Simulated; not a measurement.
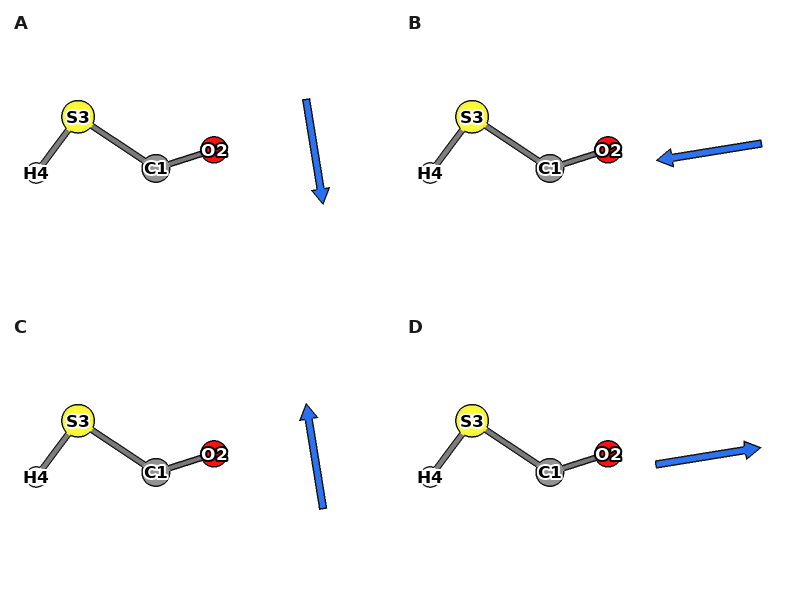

The same molecule four times, each with an arrow. State: neutral, doublet. The computed structure is the end point of a PBE-D4/def2-SVP optimisation. No frequency run is at hand to confirm it as a minimum. Method: UKS PBE-D4/def2-SVP.

**Which arrow points along the dipole moment, from the negative to the positive end?**

B. The dipole moment is 1.99 D; it points from the side of O2 to the side of H4 (the outermost atoms at the two ends).

Timing: the run behind this (4 atoms in its input) took 23 s of wall time on 2 threads of Arm Neoverse V1. The host was shared, so the time is rough. The program was a development build.
